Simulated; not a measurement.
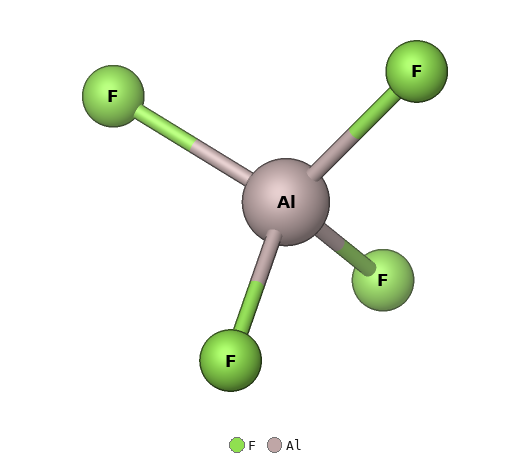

Ball-and-stick drawing of a structure.

Charge −1, singlet. Computed geometry: PBE0-D4/def2-TZVPD optimisation. No frequency run is at hand to confirm it as a minimum.

Question: Which formula does it have?

Answer: AlF₄⁻, 5 atoms: 1 aluminium and 4 fluorine.

Question: What is the point group of this geometry?

Answer: Td.

Question: How many atoms are distinct by symmetry?

Answer: 2: 4 F, 1 Al.

Time and hardware: the PBE0-D4/def2-TZVPD run behind this (5 atoms in its input) needed 26 s of wall time on 2 threads of AMD EPYC 7R13. The host was shared, and the program was a development build.
